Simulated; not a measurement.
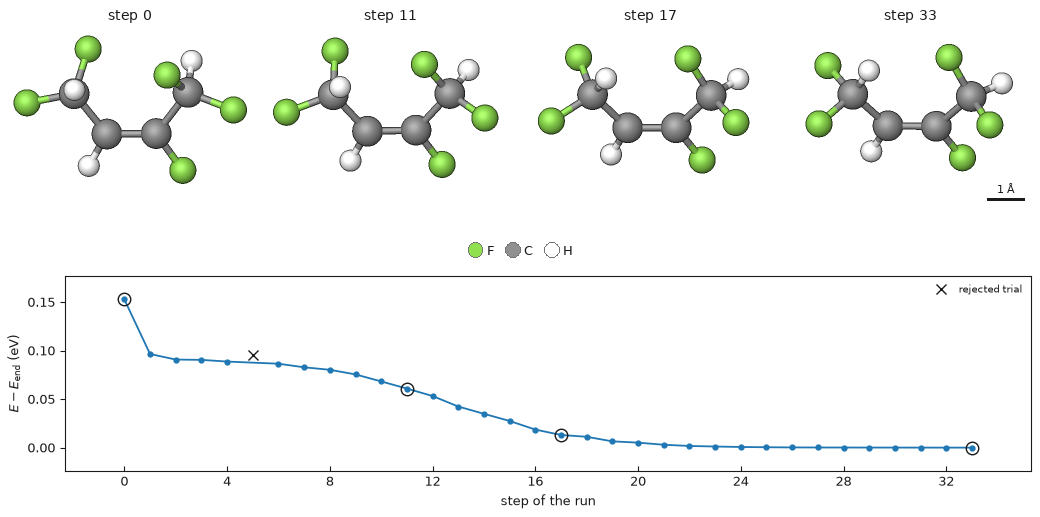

Frames of a relaxation of C₄H₃F₅, marked on the history of the run. Style: ball-and-stick. Shown at a tilt.

The start comes from PBE-D4/def2-SVP.

Method: RKS PBE0-D4/def2-TZVP. Set-up: force threshold 0.005 eV/Å; at most 150 steps.

Question: Describe the path.

Answer: The largest moves after the best rigid fit, 1.24 Å, are those of F atoms. By element the largest moves are F 1.24 Å, H 1.05 Å, C 0.30 Å. Near-neighbour distances that change, for instance: C–H 1.113 → 1.088 Å, C–C 1.525 → 1.502 Å, C–C 1.343 → 1.320 Å, C–F 1.369 → 1.349 Å. Bond angles that change, for instance: C–C–C 126.3° → 132.0°, F–C–C 112.7° → 108.5°, C–C–F 109.2° → 112.2°. Among other motions, groups turn about C–C by about 65°, C–C by about 55°. Over 32 accepted moves (33 points after the start) the energy falls by 0.153 eV. The largest force component goes from 0.74 to 0.0034 eV/Å. The line search rejected the trial step at point 5 of the run, counted from 0. The run took about 60 s of wall time on a shared GPU. From step 0 to 11: an F atom moves most (0.54 Å), energy −0.092 eV. From step 11 to 17: F atoms move most (0.50 Å), energy −0.048 eV. From step 17 to 33: F atoms move most (0.37 Å), energy −0.013 eV.

| step | E − E(0), eV | largest force component, eV/Å | note |
| --- | --- | --- | --- |
| 0 | 0.0000 | 0.7351 |  |
| 1 | -0.0562 | 0.2401 |  |
| 2 | -0.0619 | 0.0411 |  |
| 3 | -0.0622 | 0.0122 |  |
| 4 | -0.0640 | 0.1074 |  |
| 5 | -0.0568 | 0.5165 | rejected |
| 6 | -0.0662 | 0.0931 |  |
| 7 | -0.0699 | 0.2088 |  |
| 8 | -0.0725 | 0.2800 |  |
| 9 | -0.0772 | 0.3478 |  |
| 10 | -0.0845 | 0.3303 |  |
| 11 | -0.0918 | 0.4035 |  |
| 12 | -0.0995 | 0.3815 |  |
| 14 | -0.1178 | 0.3063 |  |
| 15 | -0.1252 | 0.2307 |  |
| 16 | -0.1341 | 0.1209 |  |
| 17 | -0.1396 | 0.1312 |  |
| 18 | -0.1415 | 0.4326 |  |
| 20 | -0.1475 | 0.1328 |  |
| 21 | -0.1497 | 0.1430 |  |
| 22 | -0.1510 | 0.0737 |  |
| 23 | -0.1515 | 0.0626 |  |
| 25 | -0.1523 | 0.0522 |  |
| 26 | -0.1525 | 0.0357 |  |
| 27 | -0.1525 | 0.0158 |  |
| 28 | -0.1526 | 0.0213 |  |
| 29 | -0.1526 | 0.0126 |  |
| 31 | -0.1527 | 0.0110 |  |
| 32 | -0.1527 | 0.0075 |  |
| 33 | -0.1527 | 0.0034 |  |

Hardware used: one NVIDIA H100 GPU, with 2 threads of AMD EPYC 7R13. The host and GPU were shared, and the program was a development build.
